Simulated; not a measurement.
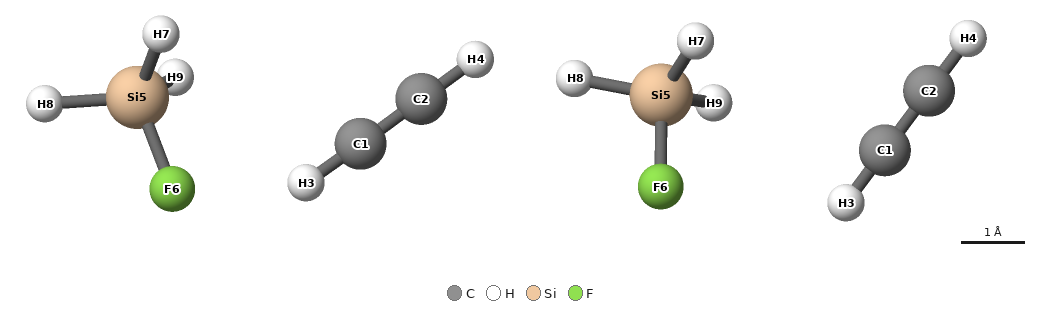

Two geometries of C2H5FSi (coarse preliminary run), drawn at one scale. One is the start of a relaxation, the other its converged end. The picture is a ball-and-stick view, seen face on.

The calculation used RKS PBE-D4/def2-SVP. Settings: force threshold 0.03 eV/Å; at most 250 steps.

Question: Which of the two is the end point?

Answer: The left one is the relaxed one. The largest move after the best rigid fit is that of H4, 0.56 Å. By element the largest moves are H 0.56 Å, F 0.55 Å, C 0.24 Å, Si 0.08 Å. Near-neighbour distances that change, for instance: Si5–H7 1.453 → 1.499 Å, Si5–H8 1.455 → 1.500 Å, Si5–F6 1.611 → 1.651 Å, C1–H3 1.050 → 1.085 Å. Among the angles between lasting bonds that change: F6–Si5–H7 105.2° → 108.5°, H8–Si5–H9 113.6° → 110.5°, H7–Si5–H8 113.7° → 110.6°. After 16 geometry steps the energy has fallen by 26.0 kJ/mol. The largest force component goes from 1.3 to 0.023 eV/Å. The forces were under the threshold at step 9 (counted from 0), but the run went on from there.

Limits of the set-up: the start holds two separate molecules, 3.0 Å apart at their closest, whose relative position is a soft coordinate.

Timing: the run behind this (9 atoms in its input) took 11 s of wall time on 4 threads of Arm Neoverse V1. Command: `dft run in.yaml --threads 4 --pin off --events-out ev --progress --plain --max-ram 9574MiB`. The host was shared, so the time is rough. The program was a development build.
